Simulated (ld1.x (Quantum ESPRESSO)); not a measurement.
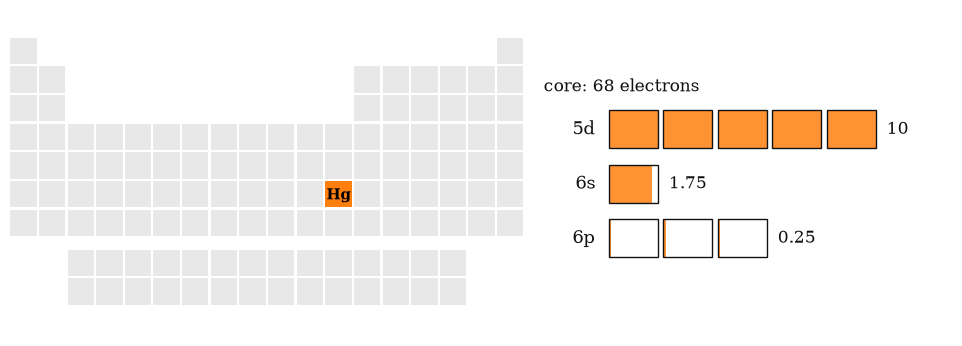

Figure 1. Left, the place of mercury in the periodic table; right, the valence shells of the reference configuration: a box for each of the 2l + 1 orbitals, shaded by the share of the shell that is filled, with the electron count at the right.

## Pseudopotential generation for Hg (part 1 of 2)

Mercury (Hg, Z = 80), core [Xe] 4f14, reference valence 5d10 6s1.75 6p0.25, valence charge 12. Computed at this level: PAW potential, PBE, fully relativistic, made with ld1.x (Quantum ESPRESSO) 7.5.

The input:
```
 &input
   title='Hg', zed=80., rel=2, dft='PBE', iswitch=3,
   config='[Xe] 4f14 5d10 6s1.75 6p0.25', rel_dist='average',
   nld=5, rlderiv=3.90, eminld=-3.0, emaxld=5.0, deld=0.02
 /
 &inputp
   pseudotype=3, lpaw=.true., tm=.true., lloc=-1, rcloc=1.80,
   nlcc=.true., new_core_ps=.true.,
   which_augfun='PSQ', rmatch_augfun_nc=.true.,
   file_pseudopw='Hg.UPF', file_wfcaegen='ae.wfc', file_wfcncgen='nc.wfc', file_beta='beta', file_chi='chi', file_wfcusgen='us.wfc'
 /
6
6S  1  0   1.75   0.00  1.75  2.25  0.0
6S  1  0   0.00   0.65  1.75  2.25  0.0
6P  2  1   0.25   0.00  3.15  3.60  0.0
6P  2  1   0.00   2.95  3.15  3.60  0.0
5D  3  2  10.00   0.00  1.95  2.35  0.0
5D  3  2   0.00   0.80  1.95  2.35  0.0
 &test
   configts(1)='5d10 6s1.75 6p0.25'
 /
```

Input of the test run:
```
 &input
   title='Hg', zed=80., rel=2, dft='PBE', iswitch=2,
   config='[Xe] 4f14 5d10 6s1.75 6p0.25', rel_dist='average'
 /
 &test
   file_pseudo='Hg.UPF', nconf=8,
   configts(1)='5d10 6s1.75 6p0.25',
   configts(2)='5d10 6s2 6p0',
   configts(3)='5d10 6s1 6p0',
   configts(4)='5d10 6s0 6p0',
   configts(5)='5d10 6s1.5 6p0',
   configts(6)='5d9 6s2 6p0',
   configts(7)='5d9 6s2 6p1',
   configts(8)='5d10 6s0 6p2'
 /
```

Hardware: 1 CPU thread, shared host.

Command:
```bash
ld1.x < Hg.in > Hg.out
```

The program's output:
```
     Program LD1 v.7.5
     --------------------------- All-electron run ----------------------------

     Hg
     dirac relativistic calculation

     atomic number is 80.00
     dft =PBE   lsd =0 sic =0 latt =0  beta=0.20 tr2=1.0E-14
     Exchange-correlation= PBE
                           (   1   4   3   4   0   0   0)
     mesh =1279 r(mesh) =  98.78773 a.u. xmin = -7.00 dx = 0.01250
     1 Ry =  13.60569312 eV, c = 137.03599908

     n l j   nl                  e(Ry)          e(Ha)          e(eV)
     Spin orbit split results
     1 0 0.5 1S 1( 2.00)     -6103.9765     -3051.9883    -83048.8315
     2 0 0.5 2S 1( 2.00)     -1080.9340      -540.4670    -14706.8565
     2 1 0.5 2P 1( 2.00)     -1036.8976      -518.4488    -14107.7107
     2 1 1.5 2P 1( 4.00)      -893.7161      -446.8581    -12159.6273
     3 0 0.5 3S 1( 2.00)      -256.5105      -128.2552     -3490.0029
     3 1 0.5 3P 1( 2.00)      -236.7221      -118.3611     -3220.7684
     3 1 1.5 3P 1( 4.00)      -205.0063      -102.5032     -2789.2529
     4 0 0.5 4S 1( 2.00)       -56.4314       -28.2157      -767.7887
     4 1 0.5 4P 1( 2.00)       -47.9541       -23.9771      -652.4493
     4 1 1.5 4P 1( 4.00)       -40.2963       -20.1482      -548.2596
     3 2 1.5 3D 1( 4.00)      -172.3331       -86.1666     -2344.7119
     3 2 2.5 3D 1( 6.00)      -165.5393       -82.7697     -2252.2774
     5 0 0.5 5S 1( 2.00)        -8.7089        -4.3544      -118.4905
     5 1 0.5 5P 1( 2.00)        -5.9155        -2.9577       -80.4843
     5 1 1.5 5P 1( 4.00)        -4.5731        -2.2865       -62.2201
     4 2 1.5 4D 1( 4.00)       -26.4657       -13.2329      -360.0845
     4 2 2.5 4D 1( 6.00)       -25.0384       -12.5192      -340.6650
     4 3 2.5 4F 1( 6.00)        -7.2431        -3.6216       -98.5474
     4 3 3.5 4F 1( 8.00)        -6.9350        -3.4675       -94.3551
     5 2 1.5 5D 1( 4.00)        -0.8516        -0.4258       -11.5864
     5 2 2.5 5D 1( 6.00)        -0.7163        -0.3581        -9.7453
     6 0 0.5 6S 1( 1.75)        -0.5340        -0.2670        -7.2659
     6 1 0.5 6P 1( 0.08)        -0.1390        -0.0695        -1.8911
     6 1 1.5 6P 1( 0.17)        -0.0890        -0.0445        -1.2108
     Averaged results
     1 0     1S 1( 2.00)     -6103.9765     -3051.9883    -83048.8315
     2 0     2S 1( 2.00)     -1080.9340      -540.4670    -14706.8565
     2 1     2P 1( 6.00)      -941.4433      -470.7216    -12808.9884
     3 0     3S 1( 2.00)      -256.5105      -128.2552     -3490.0029
     3 1     3P 1( 6.00)      -215.5782      -107.7891     -2933.0914
     4 0     4S 1( 2.00)       -56.4314       -28.2157      -767.7887
     4 1     4P 1( 6.00)       -42.8489       -21.4245      -582.9895
     3 2     3D 1(10.00)      -168.2569       -84.1284     -2289.2512
     5 0     5S 1( 2.00)        -8.7089        -4.3544      -118.4905
     5 1     5P 1( 6.00)        -5.0206        -2.5103       -68.3082
     4 2     4D 1(10.00)       -25.6093       -12.8047      -348.4328
     4 3     4F 1(14.00)        -7.0670        -3.5335       -96.1518
     5 2     5D 1(10.00)        -0.7704        -0.3852       -10.4817
     6 0     6S 1( 1.75)        -0.5340        -0.2670        -7.2659
     6 1     6P 1( 0.25)        -0.1057        -0.0528        -1.4376

     final scf error:  6.9E-15 reached in  28 iterations

     Etot =  -39324.216413 Ry,  -19662.108206 Ha, -535033.220813 eV

     Ekin =   45389.301027 Ry,   22694.650513 Ha,  617552.900837 eV
     Encl =  -99232.319057 Ry,  -49616.159529 Ha,-1350124.480973 eV
     Eh   =   15266.213712 Ry,    7633.106856 Ha,  207707.418917 eV
     Exc  =    -747.412095 Ry,    -373.706047 Ha,  -10169.059595 eV

     normalization and overlap integrals

     s(1S/1S) =  1.000000  <r> =   0.0166  <r2> =    0.0004  r(max) =   0.0102
     s(2S/2S) =  1.000000  <r> =   0.0692  <r2> =    0.0057  r(max) =   0.0589
     s(2P/2P) =  1.000000  <r> =   0.0569  <r2> =    0.0041  r(max) =   0.0442
     s(2P/2P) =  1.000000  <r> =   0.0656  <r2> =    0.0052  r(max) =   0.0513
     s(3S/3S) =  1.000000  <r> =   0.1801  <r2> =    0.0372  r(max) =   0.1662
     s(3P/3P) =  1.000000  <r> =   0.1704  <r2> =    0.0339  r(max) =   0.1561
     s(3P/3P) =  1.000000  <r> =   0.1863  <r2> =    0.0403  r(max) =   0.1704
     s(4S/4S) =  1.000000  <r> =   0.3990  <r2> =    0.1799  r(max) =   0.3746
     s(4P/4P) =  1.000000  <r> =   0.4011  <r2> =    0.1833  r(max) =   0.3746
     s(4P/4P) =  1.000000  <r> =   0.4353  <r2> =    0.2154  r(max) =   0.4037
     s(3D/3D) =  1.000000  <r> =   0.1621  <r2> =    0.0309  r(max) =   0.1327
     s(3D/3D) =  1.000000  <r> =   0.1670  <r2> =    0.0326  r(max) =   0.1378
     s(5S/5S) =  1.000000  <r> =   0.9024  <r2> =    0.9137  r(max) =   0.8336
     s(5P/5P) =  1.000000  <r> =   0.9722  <r2> =    1.0682  r(max) =   0.8763
     s(5P/5P) =  1.000000  <r> =   1.0694  <r2> =    1.2942  r(max) =   0.9565
     s(4D/4D) =  1.000000  <r> =   0.4425  <r2> =    0.2264  r(max) =   0.3987
     s(4D/4D) =  1.000000  <r> =   0.4536  <r2> =    0.2377  r(max) =   0.4088
     s(4F/4F) =  1.000000  <r> =   0.4793  <r2> =    0.2773  r(max) =   0.3653
     s(4F/4F) =  1.000000  <r> =   0.4860  <r2> =    0.2852  r(max) =   0.3699
     s(5D/5D) =  1.000000  <r> =   1.4559  <r2> =    2.5216  r(max) =   1.1394
     s(5D/5D) =  1.000000  <r> =   1.5251  <r2> =    2.7834  r(max) =   1.1829
     s(6S/6S) =  1.000000  <r> =   2.6763  <r2> =    8.2445  r(max) =   2.2100
     s(6P/6P) =  1.000000  <r> =   3.9757  <r2> =   19.0833  r(max) =   2.9095
     s(6P/6P) =  1.000000  <r> =   4.8177  <r2> =   28.2274  r(max) =   3.4659

     ------------------------ End of All-electron run ------------------------

     --------------------- Generating PAW atomic setup --------------------

      Generating local potential from pseudized AE potential:
      Matching radius rcloc =   1.8000

      Local pseudo, rcloc= 1.809 Estimated cut-off energy=     7.78 Ry

      Computing core charge for nlcc:

       r > 0.97 : true rho core
      Core charge pseudized with two Bessel functions
      Integrated core pseudo-charge :  20.01

     Fully relativistic calculation: |psi|^2

     Wfc 6S LC norm =  0.99993035 SC norm =  0.00006920 missing  0.00000046
     Speed at rcutus      0.609 a.u.,  v/c =  0.004445,  (v/c)^2 =  0.00001976

     Wfc 6P LC norm =  0.99997041 SC norm =  0.00002952 missing  0.00000007
     Speed at rcutus      0.252 a.u.,  v/c =  0.001840,  (v/c)^2 =  0.00000339

     Wfc 6P LC norm =  0.99998085 SC norm =  0.00001745 missing  0.00000171
     Speed at rcutus      0.261 a.u.,  v/c =  0.001908,  (v/c)^2 =  0.00000364

     Wfc 5D LC norm =  0.99974810 SC norm =  0.00025190 missing  0.00000001
     Speed at rcutus      0.252 a.u.,  v/c =  0.001840,  (v/c)^2 =  0.00000338

     Wfc 5D LC norm =  0.99976841 SC norm =  0.00023153 missing  0.00000006
     Speed at rcutus      0.315 a.u.,  v/c =  0.002299,  (v/c)^2 =  0.00000528
      Wfc-us  6S rcutus= 2.266  Estimated cut-off energy=     8.75 Ry
      Wfc-us  6S rcutus= 2.266  Estimated cut-off energy=    10.78 Ry
      Wfc-us  6P rcutus= 3.644  Estimated cut-off energy=     5.81 Ry
      Wfc-us  6P rcutus= 3.644  Estimated cut-off energy=     5.68 Ry
      Wfc-us  6P rcutus= 3.644  Estimated cut-off energy=     6.71 Ry
      Wfc-us  6P rcutus= 3.644  Estimated cut-off energy=     6.13 Ry
      Wfc-us  5D rcutus= 2.323  Estimated cut-off energy=    22.20 Ry
      Wfc-us  5D rcutus= 2.323  Estimated cut-off energy=    22.07 Ry
      Wfc-us  5D rcutus= 2.323  Estimated cut-off energy=    39.47 Ry
      Wfc-us  5D rcutus= 2.323  Estimated cut-off energy=    38.96 Ry

     Required augmentation: PSQ   radius:    3.600000

     Q pseudized with Bessel functions
     Expected ecutrho=     134.3914 due to l1=  2   l2=  2

     Estimated PAW energy = -811.612691 Ryd

     The PAW screened D coefficients
     1.52950     1.47048     0.00000     0.00000     0.00000     0.00000
     0.00000     0.00000     0.00000     0.00000
     1.47048     1.42017     0.00000     0.00000     0.00000     0.00000
     0.00000     0.00000     0.00000     0.00000
     0.00000     0.00000     0.38732     0.00000     0.47223     0.00000
     0.00000     0.00000     0.00000     0.00000
     0.00000     0.00000     0.00000     0.26203     0.00000     0.46265
     0.00000     0.00000     0.00000     0.00000
     0.00000     0.00000     0.47223     0.00000     0.70191     0.00000
     0.00000     0.00000     0.00000     0.00000
     0.00000     0.00000     0.00000     0.46265     0.00000     0.91517
     0.00000     0.00000     0.00000     0.00000
     0.00000     0.00000     0.00000     0.00000     0.00000     0.00000
    -0.87974     0.00000    -0.13705     0.00000
     0.00000     0.00000     0.00000     0.00000     0.00000     0.00000
     0.00000    -0.73406     0.00000    -0.12201
     0.00000     0.00000     0.00000     0.00000     0.00000     0.00000
    -0.13705     0.00000    -1.94322     0.00000
     0.00000     0.00000     0.00000     0.00000     0.00000     0.00000
     0.00000    -0.12201     0.00000    -1.32462

     The PAW descreened D coefficients (US)
     1.02941     0.92453     0.00000     0.00000     0.00000     0.00000
     0.00000     0.00000     0.00000     0.00000
     0.92453     0.83135     0.00000     0.00000     0.00000     0.00000
     0.00000     0.00000     0.00000     0.00000
     0.00000     0.00000     0.12460     0.00000    -0.07462     0.00000
     0.00000     0.00000     0.00000     0.00000
     0.00000     0.00000     0.00000     0.07827     0.00000    -0.27188
     0.00000     0.00000     0.00000     0.00000
     0.00000     0.00000    -0.07462     0.00000     0.51492     0.00000
     0.00000     0.00000     0.00000     0.00000
     0.00000     0.00000     0.00000    -0.27188     0.00000    -0.24667
     0.00000     0.00000     0.00000     0.00000
     0.00000     0.00000     0.00000     0.00000     0.00000     0.00000
     3.28546     0.00000     0.83345     0.00000
     0.00000     0.00000     0.00000     0.00000     0.00000     0.00000
     0.00000     2.88628     0.00000     1.00273
     0.00000     0.00000     0.00000     0.00000     0.00000     0.00000
     0.83345     0.00000    -8.47169     0.00000
     0.00000     0.00000     0.00000     0.00000     0.00000     0.00000
     0.00000     1.00273     0.00000    -7.05421

     ------------------- End of pseudopotential generation -------------------

     --------------------------- All-electron run ----------------------------

     Hg
     dirac relativistic calculation

     atomic number is 80.00
     dft = SLA  PW   PBX  PBC   lsd =0 sic =0 latt =0  beta=0.20 tr2=1.0E-14
     Exchange-correlation=  SLA  PW   PBX  PBC
                           (   1   4   3   4   0   0   0)
     mesh =1279 r(mesh) =  98.78773 a.u. xmin = -7.00 dx = 0.01250
     1 Ry =  13.60569312 eV, c = 137.03599908

     n l j   nl                  e(Ry)          e(Ha)          e(eV)
     Spin orbit split results
     1 0 0.5 1S 1( 2.00)     -6103.9765     -3051.9883    -83048.8315
     2 0 0.5 2S 1( 2.00)     -1080.9340      -540.4670    -14706.8565
     2 1 0.5 2P 1( 2.00)     -1036.8976      -518.4488    -14107.7107
     2 1 1.5 2P 1( 4.00)      -893.7161      -446.8581    -12159.6273
     3 0 0.5 3S 1( 2.00)      -256.5105      -128.2552     -3490.0029
     3 1 0.5 3P 1( 2.00)      -236.7221      -118.3611     -3220.7684
     3 1 1.5 3P 1( 4.00)      -205.0063      -102.5032     -2789.2529
     4 0 0.5 4S 1( 2.00)       -56.4314       -28.2157      -767.7887
     4 1 0.5 4P 1( 2.00)       -47.9541       -23.9771      -652.4493
     4 1 1.5 4P 1( 4.00)       -40.2963       -20.1482      -548.2596
     3 2 1.5 3D 1( 4.00)      -172.3331       -86.1666     -2344.7119
     3 2 2.5 3D 1( 6.00)      -165.5393       -82.7697     -2252.2774
     5 0 0.5 5S 1( 2.00)        -8.7089        -4.3544      -118.4905
     5 1 0.5 5P 1( 2.00)        -5.9155        -2.9577       -80.4843
     5 1 1.5 5P 1( 4.00)        -4.5731        -2.2865       -62.2201
     4 2 1.5 4D 1( 4.00)       -26.4657       -13.2329      -360.0845
     4 2 2.5 4D 1( 6.00)       -25.0384       -12.5192      -340.6650
     4 3 2.5 4F 1( 6.00)        -7.2431        -3.6216       -98.5474
     4 3 3.5 4F 1( 8.00)        -6.9350        -3.4675       -94.3551
     5 2 1.5 5D 1( 4.00)        -0.8516        -0.4258       -11.5864
     5 2 2.5 5D 1( 6.00)        -0.7163        -0.3581        -9.7453
     6 0 0.5 6S 1( 1.75)        -0.5340        -0.2670        -7.2659
     6 1 0.5 6P 1( 0.08)        -0.1390        -0.0695        -1.8911
     6 1 1.5 6P 1( 0.17)        -0.0890        -0.0445        -1.2108
     Averaged results
     1 0     1S 1( 2.00)     -6103.9765     -3051.9883    -83048.8315
     2 0     2S 1( 2.00)     -1080.9340      -540.4670    -14706.8565
     2 1     2P 1( 6.00)      -941.4433      -470.7216    -12808.9884
     3 0     3S 1( 2.00)      -256.5105      -128.2552     -3490.0029
     3 1     3P 1( 6.00)      -215.5782      -107.7891     -2933.0914
     4 0     4S 1( 2.00)       -56.4314       -28.2157      -767.7887
     4 1     4P 1( 6.00)       -42.8489       -21.4245      -582.9895
     3 2     3D 1(10.00)      -168.2569       -84.1284     -2289.2512
     5 0     5S 1( 2.00)        -8.7089        -4.3544      -118.4905
     5 1     5P 1( 6.00)        -5.0206        -2.5103       -68.3082
     4 2     4D 1(10.00)       -25.6093       -12.8047      -348.4328
     4 3     4F 1(14.00)        -7.0670        -3.5335       -96.1518
     5 2     5D 1(10.00)        -0.7704        -0.3852       -10.4817
     6 0     6S 1( 1.75)        -0.5340        -0.2670        -7.2659
     6 1     6P 1( 0.25)        -0.1057        -0.0528        -1.4376

     final scf error:  6.9E-15 reached in  28 iterations

     Etot =  -39324.216413 Ry,  -19662.108206 Ha, -535033.220813 eV

     Ekin =   45389.301027 Ry,   22694.650513 Ha,  617552.900837 eV
     Encl =  -99232.319057 Ry,  -49616.159529 Ha,-1350124.480973 eV
     Eh   =   15266.213712 Ry,    7633.106856 Ha,  207707.418917 eV
     Exc  =    -747.412095 Ry,    -373.706047 Ha,  -10169.059595 eV

     normalization and overlap integrals

     s(1S/1S) =  1.000000  <r> =   0.0166  <r2> =    0.0004  r(max) =   0.0102
     s(2S/2S) =  1.000000  <r> =   0.0692  <r2> =    0.0057  r(max) =   0.0589
     s(2P/2P) =  1.000000  <r> =   0.0569  <r2> =    0.0041  r(max) =   0.0442
     s(2P/2P) =  1.000000  <r> =   0.0656  <r2> =    0.0052  r(max) =   0.0513
     s(3S/3S) =  1.000000  <r> =   0.1801  <r2> =    0.0372  r(max) =   0.1662
     s(3P/3P) =  1.000000  <r> =   0.1704  <r2> =    0.0339  r(max) =   0.1561
     s(3P/3P) =  1.000000  <r> =   0.1863  <r2> =    0.0403  r(max) =   0.1704
     s(4S/4S) =  1.000000  <r> =   0.3990  <r2> =    0.1799  r(max) =   0.3746
     s(4P/4P) =  1.000000  <r> =   0.4011  <r2> =    0.1833  r(max) =   0.3746
     s(4P/4P) =  1.000000  <r> =   0.4353  <r2> =    0.2154  r(max) =   0.4037
     s(3D/3D) =  1.000000  <r> =   0.1621  <r2> =    0.0309  r(max) =   0.1327
     s(3D/3D) =  1.000000  <r> =   0.1670  <r2> =    0.0326  r(max) =   0.1378
     s(5S/5S) =  1.000000  <r> =   0.9024  <r2> =    0.9137  r(max) =   0.8336
     s(5P/5P) =  1.000000  <r> =   0.9722  <r2> =    1.0682  r(max) =   0.8763
     s(5P/5P) =  1.000000  <r> =   1.0694  <r2> =    1.2942  r(max) =   0.9565
     s(4D/4D) =  1.000000  <r> =   0.4425  <r2> =    0.2264  r(max) =   0.3987
     s(4D/4D) =  1.000000  <r> =   0.4536  <r2> =    0.2377  r(max) =   0.4088
     s(4F/4F) =  1.000000  <r> =   0.4793  <r2> =    0.2773  r(max) =   0.3653
     s(4F/4F) =  1.000000  <r> =   0.4860  <r2> =    0.2852  r(max) =   0.3699
     s(5D/5D) =  1.000000  <r> =   1.4559  <r2> =    2.5216  r(max) =   1.1394
     s(5D/5D) =  1.000000  <r> =   1.5251  <r2> =    2.7834  r(max) =   1.1829
     s(6S/6S) =  1.000000  <r> =   2.6763  <r2> =    8.2445  r(max) =   2.2100
     s(6P/6P) =  1.000000  <r> =   3.9757  <r2> =   19.0833  r(max) =   2.9095
     s(6P/6P) =  1.000000  <r> =   4.8177  <r2> =   28.2274  r(max) =   3.4659

     ------------------------ End of All-electron run ------------------------

     Computing logarithmic derivative in   3.90299
     Computing logarithmic derivative in   3.90299
     Computing the partial wave expansion
     R is outside the sphere for l=    0 j= 0.50
     R is outside the sphere for l=    0 j= 0.50
     R is outside the sphere for l=    1 j= 0.50
     R is outside the sphere for l=    1 j= 0.50
     R is outside the sphere for l=    1 j= 1.50
     R is outside the sphere for l=    1 j= 1.50
     R is outside the sphere for l=    2 j= 1.50
     R is outside the sphere for l=    2 j= 1.50
     R is outside the sphere for l=    2 j= 2.50
     R is outside the sphere for l=    2 j= 2.50

     ---------------------- Testing the pseudopotential ----------------------

     Hg
     dirac relativistic calculation

     atomic number is 80.00   valence charge is 12.00
     dft = SLA  PW   PBX  PBC   lsd =0 sic =0 latt =0  beta=0.20 tr2=1.0E-14
     mesh =1279 r(mesh) =  98.78773 xmin = -7.00 dx = 0.01250

     n l  j  nl             e AE (Ry)       e PS (Ry)    De AE-PS (Ry)
     3 2 1.5 5D   1( 4.00)       -0.85158       -0.85158        0.00000
     3 2 2.5 5D   1( 6.00)       -0.71627       -0.71627        0.00000
     1 0 0.5 6S   1( 1.75)       -0.53404       -0.53404        0.00000
     2 1 0.5 6P   1( 0.08)       -0.13899       -0.13899        0.00000
     2 1 1.5 6P   1( 0.17)       -0.08899       -0.08899        0.00000

     eps = 3.7E-16  iter =  4

     Etot =  -39324.216413 Ry,  -19662.108206 Ha, -535033.220813 eV
     Etotps =  -811.612698 Ry,    -405.806349 Ha,  -11042.553307 eV

     Ekin =     193.860287 Ry,      96.930144 Ha,    2637.603578 eV
     Encl =    -335.675002 Ry,    -167.837501 Ha,   -4567.091063 eV
     Ehrt =      77.614108 Ry,      38.807054 Ha,    1055.993730 eV
     Ecxc =    -747.412091 Ry,    -373.706046 Ha,  -10169.059551 eV
     (Ecc =     -49.197894 Ry,     -24.598947 Ha,    -669.371452 eV)

     ---------------------- End of pseudopotential test ----------------------
```

Output of the test run (extracts):
```
     ---------------------- Testing the pseudopotential ----------------------

     Hg
     dirac relativistic calculation

     atomic number is 80.00   valence charge is 12.00
     dft =SLA  PW   PBX  PBC   lsd =0 sic =0 latt =0  beta=0.20 tr2=1.0E-14
     mesh =1279 r(mesh) =  98.78773 xmin = -7.00 dx = 0.01250

     n l  j  nl             e AE (Ry)       e PS (Ry)    De AE-PS (Ry)
     3 2 1.5 5D   1( 4.00)       -0.85158       -0.85158        0.00000
     3 2 2.5 5D   1( 6.00)       -0.71627       -0.71627        0.00000
     1 0 0.5 6S   1( 1.75)       -0.53404       -0.53404        0.00000
     2 1 0.5 6P   1( 0.08)       -0.13899       -0.13899        0.00000
     2 1 1.5 6P   1( 0.17)       -0.08899       -0.08899        0.00000

     eps = 3.7E-16  iter =  4

     Etot =  -39324.216413 Ry,  -19662.108206 Ha, -535033.220813 eV
     Etotps =  -811.612698 Ry,    -405.806349 Ha,  -11042.553307 eV

     Ekin =     193.860287 Ry,      96.930144 Ha,    2637.603578 eV
     Encl =    -335.675002 Ry,    -167.837501 Ha,   -4567.091063 eV
     Ehrt =      77.614108 Ry,      38.807054 Ha,    1055.993730 eV
     Ecxc =    -747.412091 Ry,    -373.706046 Ha,  -10169.059551 eV
     (Ecc =     -49.197894 Ry,     -24.598947 Ha,    -669.371452 eV)

     ---------------------- End of pseudopotential test ----------------------
```

(Continued in part 2.) Outcome of the run: generated, with a spurious state above the valence levels.

The calculation behind this took 2.7 s (wall time) on one thread (processor not recorded).
